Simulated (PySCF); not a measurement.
**Excited-state calculation, with input and output: GeH4**

System: GeH4, SMILES [GeH4].
Method: EOM-CCSD/6-31G*, RHF (PySCF 2.14.0).

The geometry comes from this level: PBE0-D4/def2-TZVP.

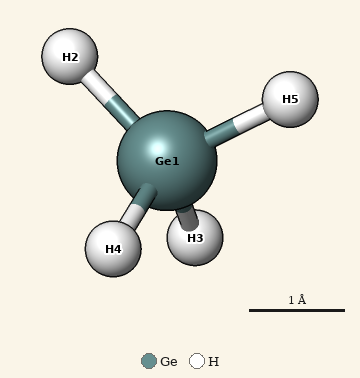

*The structure (ball-and-stick view, seen at a tilt; atoms are numbered from 1 in the order of the input). Sticks mark near contacts.*

**Input file (input.py)**
```python
import numpy
from pyscf import gto, scf, cc

system = gto.Mole()
system.atom = [
    ('Ge', (0.000100, 0.000100, -0.000000)),
    ('H', (1.148100, -0.756300, 0.680600)),
    ('H', (-1.238800, -0.030000, 0.904200)),
    ('H', (-0.329200, -0.669100, -1.340600)),
    ('H', (0.419800, 1.455400, -0.244100)),
]
system.max_memory = 40
system.basis = '6-31g*'
system.verbose = 3
system.build()

hf = scf.RHF(system)
hf.conv_tol = 1e-08
hf.direct_scf_tol = 1e-13
hf.max_cycle = 60
hf.kernel()

mycc = cc.CCSD(hf, frozen=9)
mycc.kernel()
etot = mycc.e_tot
print('E = %.10f Eh' % etot)

e, vec = mycc.eomee_ccsd_singlet(nroots=3)
roots = numpy.atleast_1d(e) * 27.211386
print('EOM-EE-CCSD roots (eV)')
for i, w in enumerate(roots, 1):
    print('%3d %10.4f' % (i, w))
```

Command:
```bash
OMP_NUM_THREADS=1 python input.py
```

**Log**
```
converged SCF energy = -2077.37838150561
E(CCSD) = -2077.638484656311  E_corr = -0.260103150704482
E = -2077.6384846563 Eh
EOM-EE-CCSD roots (eV)
  1    10.1148
  2    10.1155
  3    10.1157
```

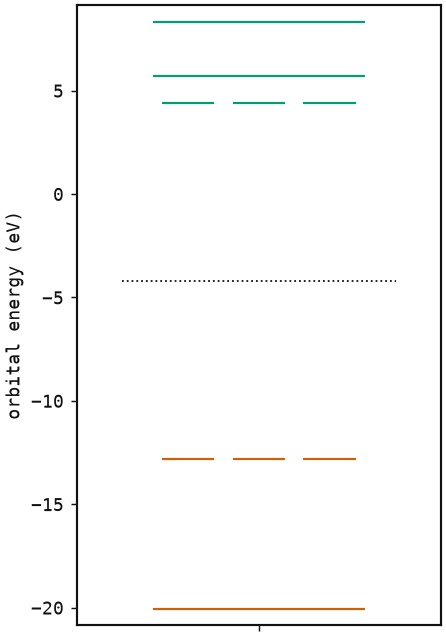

*Orbital energies near the frontier (SCF reference); the dotted line parts filled from empty levels, and levels within 0.02 eV of each other stand side by side.*

Highest filled −12.81 eV, lowest empty 4.39 eV, 17.20 eV apart.

**Key numbers**

```tsv
quantity	value
outcome	converged
total energy	−2077.638485 hartree
SCF energy	−2077.378382 hartree
correlation energy	−0.260103 hartree
basis functions	40
T1 diagnostic	0.011
HOMO of the SCF reference	−12.81 eV
LUMO of the SCF reference	4.39 eV
hardware	1 thread of Arm Neoverse V1, 24 GiB of memory available, shared host
wall time	8.1 s
peak memory	0.14 GiB
```
